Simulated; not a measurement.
# 1T-CaI₂ monolayer: electron bands

1T-CaI₂ monolayer; a = 4.493 Å in the plane. The bands below were computed with r²SCAN (a plane-wave cutoff of 500 eV and 12 × 12 × 1 k-points). Zero is the top of the valence band.

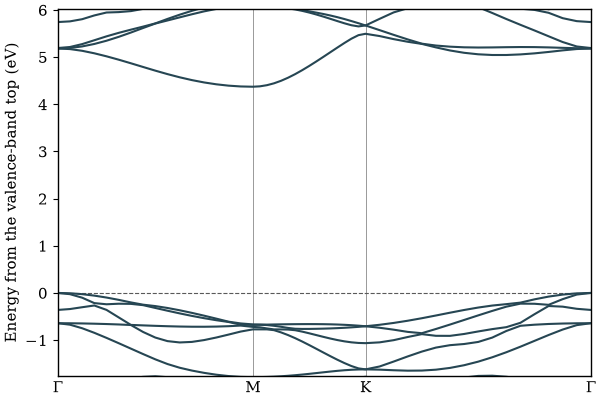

Along this path the valence-band top lies at Γ and the conduction-band bottom at M. That makes an indirect gap of 4.37 eV. Vertical transitions start at 4.94 eV, between M and Γ (about 31 % of the way from M). Spin–orbit coupling is left out.

The run (SCF, bands and DOS, r2SCAN-D4, CaI2, 3 atoms, k-mesh 12×12×1, cutoff 500 eV) took 18 s on 4 threads of Intel Xeon Platinum 8488C (Sapphire Rapids), shared host.
